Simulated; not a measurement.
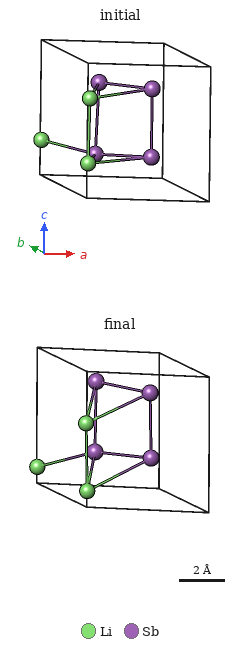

The structure of crystalline LiSb2 (a generated structure, set up in P1) (coarse preliminary run) before (top) and after (bottom) a relaxation, at one scale.

Style: ball-and-stick. Shown: the cell of the calculation, slightly off an axis.

Computed with an electronic-structure code, DFT PBE, scalar-relativistic, plane waves, PAW. (plane-wave cutoff 420 eV; k-point mesh 6 × 6 × 4; occupations gaussian; smearing width 0.2 eV; no spin polarisation; cell and atoms relaxed; force threshold 0.025 eV/Å; at most 60 steps)

### Describe what moved and what it gained.

The run was cut off at its time limit before the relaxation converged, so the last structure is only a point on the way. A Li atom moves most relative to the cell: 0.87 Å along −c. Largest moves by element: Li 0.87 Å, Sb 0.52 Å. The volume changes by −3.0 %, with a 5.586 → 5.597 Å (+0.2 %), b 5.460 → 5.458 Å (0.0 %), c 6.249 → 6.273 Å (+0.4 %), α 91.7° → 90.8°, β 88.9° → 90.0°, γ 121.8° → 124.9°. Some distances before and after: Li–Sb 4.192 → 3.352 Å, Li–Sb 2.884 → 3.194 Å, Li–Sb 3.334 → 3.643 Å, Li–Sb 3.239 → 3.545 Å. Among the angles between lasting bonds that change: Sb–Li–Sb 173.7° → 133.5°, Sb–Li–Sb 173.5° → 134.0°, Sb–Li–Sb 174.5° → 135.5°. The space group stays P1 (No. 1). Over 6 geometry steps the energy falls by 0.339 eV per cell of the calculation. The largest force component goes from 0.33 to 0.14 eV/Å. The pressure goes from 0.48 to −0.04 GPa. Cost: 6.3 min on 1 thread of Arm Neoverse V1, with other jobs on the host, peak memory 0.6 GiB.
